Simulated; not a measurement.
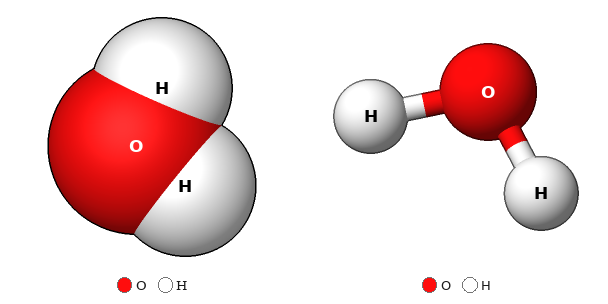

Both panels show the same species.

The computed structure is the end point of a PBE0-D4/def2-TZVP optimisation.

What is the molecular formula?

H2O, 3 atoms: 2 hydrogen and 1 oxygen.

How many bonds of each kind are drawn?

2 O–H. Sticks follow a distance rule.

What is the point group of this geometry?

C2v.

The parts below concern this one geometry. Atoms keep their numbers from picture to picture.

**Electronic properties**

Method: RKS PBE0-D4/def2-TZVPP.

Give the HOMO energy (Kohn–Sham orbital) at this level.

−8.90 eV.

What is the LUMO energy (Kohn–Sham orbital)?

0.85 eV.

**Dipole moment**

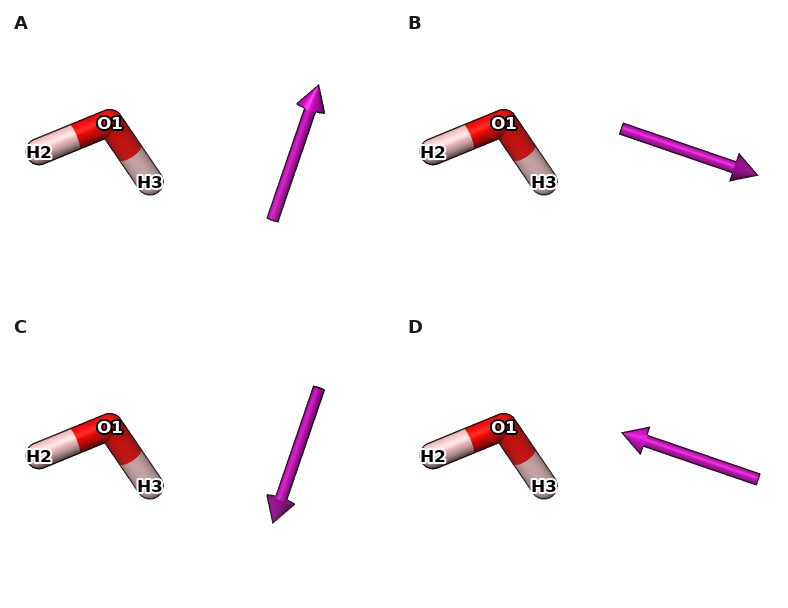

The same molecule four times, each with an arrow. Level of theory: RKS PBE0-D4/def2-TZVP.

Which arrow points along the dipole moment, from the negative to the positive end?

C. The dipole moment is 2.07 D; it points from the side of O1 to the side of H2, H3 (the outermost atoms at the two ends).

**Vibrations**

Harmonic vibrations computed with RKS PBE0-D4/def2-TZVP at a stationary point of the same level.

List the wavenumbers.

3 modes: 1623, 3852, 3959 cm⁻¹.

**Charges**

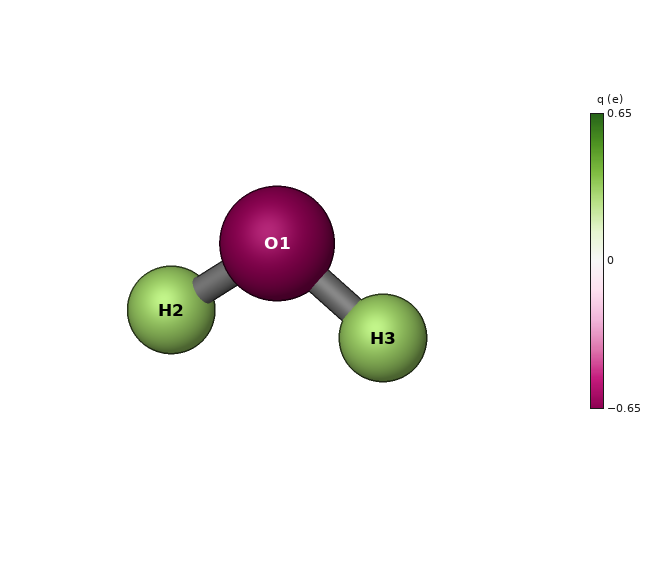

Atoms are coloured by their Mulliken charges. Properties computed with RKS PBE0-D4/def2-TZVP.

Give the Mulliken charges atom by atom.

```
atom  value (e)
  O1      −0.65
  H2       0.32
  H3       0.32
```

Mulliken values depend strongly on the basis set and can even reverse the polarity of a bond.

Wall times with 3 atoms in the input: PBE0-D4/def2-TZVPP, 0.1 s; PBE0-D4/def2-TZVP relaxation, 0.4 s; PBE0-D4/def2-TZVP vibrational analysis, 0.4 s. They ran on 8 threads of Arm Neoverse V2. Launch command: `dft run in.yaml --threads 8 --pin off --events-out ev --progress --plain --max-ram 19148MiB`. This isn't a like-for-like benchmark. The hosts were shared, so the times are rough. The program was a development build.
